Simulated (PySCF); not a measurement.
# Excited-state calculation of C2H11AlN2

C2H11AlN2, SMILES C[N](C)[AlH2-][NH3+], computed with TDDFT PBE0/6-31G*, vertical, gas phase, core orbitals frozen in the response (PySCF 2.14.0).

The geometry comes from this level: GFN2-xTB. It belongs to a series of runs on one base structure; here: PBE0/6-31G*; 1 states; damp 0.1; aux def2-qzvpp-jkfit.

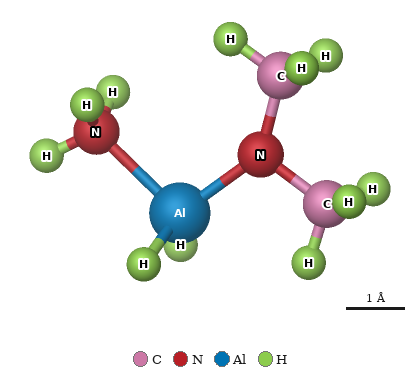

*The input geometry (ball-and-stick view, seen at a tilt). Sticks mark near contacts.*

## The input
```
{"job": {"kind": "uv", "xc": "PBE0", "basis": "6-31G*", "nstates": 1, "ntriplets": 2, "tda": false, "scf": {"damp": 0.1, "aux": "def2-qzvpp-jkfit"}}, "charge": 0, "multiplicity": 1}
C     -1.666664    -0.907095    -0.649110
N     -0.628617    -0.111365    -0.021856
C     -1.195030     0.794237     0.953899
Al     0.967082    -0.591235    -0.731867
N      2.231444     0.640097     0.299817
H     -2.208902    -1.522901     0.079617
H     -2.400111    -0.284309    -1.176893
H     -1.190324    -1.570690    -1.375955
H     -1.722658     0.247527     1.747256
H     -1.917127     1.480085     0.490345
H     -0.404587     1.387846     1.414268
H      1.532653    -1.978520    -0.293382
H      1.252074    -0.120810    -2.191629
H      3.195464     0.464359     0.032910
H      2.014773     1.616390     0.114272
H      2.132931     0.465327     1.296897
```

The first line tells a small driver script what to run in PySCF; the rest is the geometry in Å.

Machine: 1 CPU thread, shared host.

Command:
```bash
OMP_NUM_THREADS=1 python <driver script> task.json out
```

## The program's output
```
final grid: 115384 points
cycle   1  E = -434.3474004782  dE =  1.785e-01  |g| = 4.833e-01  |ddm| = 3.217e+00
cycle   2  E = -434.3136930458  dE =  3.371e-02  |g| = 6.342e-01  |ddm| = 1.316e+00
cycle   3  E = -434.4090292877  dE = -9.534e-02  |g| = 8.045e-02  |ddm| = 8.113e-01
cycle   4  E = -434.4103320872  dE = -1.303e-03  |g| = 2.668e-02  |ddm| = 8.093e-02
cycle   5  E = -434.4104858003  dE = -1.537e-04  |g| = 6.441e-03  |ddm| = 2.320e-02
cycle   6  E = -434.4104950699  dE = -9.270e-06  |g| = 1.227e-03  |ddm| = 5.831e-03
cycle   7  E = -434.4104954114  dE = -3.416e-07  |g| = 3.881e-04  |ddm| = 1.422e-03
cycle   8  E = -434.4104954466  dE = -3.514e-08  |g| = 6.241e-05  |ddm| = 3.661e-04
cycle   9  E = -434.4104954476  dE = -1.079e-09  |g| = 8.301e-06  |ddm| = 8.123e-05
cycle  10  E = -434.4104954477  dE = -1.478e-11  |g| = 2.800e-06  |ddm| = 1.225e-05
converged SCF energy = -434.4104954477

Static polarisability (au): isotropic 59.597, principal 53.777 58.631 66.383

Singlet excitations
state   eV       nm        f      main configurations
  1   4.1065    301.9   0.00037   H->L 0.99

Triplet excitations (Tamm-Dancoff, eV): 4.0727 4.9885
```

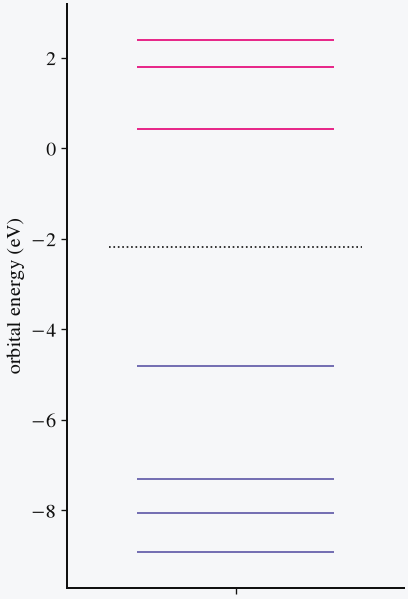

*Orbital energies near the frontier; the dotted line parts filled from empty levels, and levels within 0.02 eV of each other stand side by side.*

Highest filled −4.81 eV, lowest empty 0.42 eV, 5.23 eV apart.

## Summary

```json
{"quantity": "outcome", "value": "converged"}
{"quantity": "total energy", "value": "−434.410495 hartree"}
{"quantity": "HOMO", "value": "−4.81 eV"}
{"quantity": "LUMO", "value": "0.42 eV"}
{"quantity": "dipole moment", "value": "5.27 D"}
{"quantity": "mean polarisability", "value": "59.60 a.u."}
{"quantity": "lowest singlet excitation", "value": "4.11 eV"}
{"quantity": "wall time", "value": "20 s"}
{"quantity": "peak memory", "value": "0.79 GiB"}
```

## Remarks

Settings chosen away from the usual ones: PBE0/6-31G*; 1 states; damp 0.1; aux def2-qzvpp-jkfit.
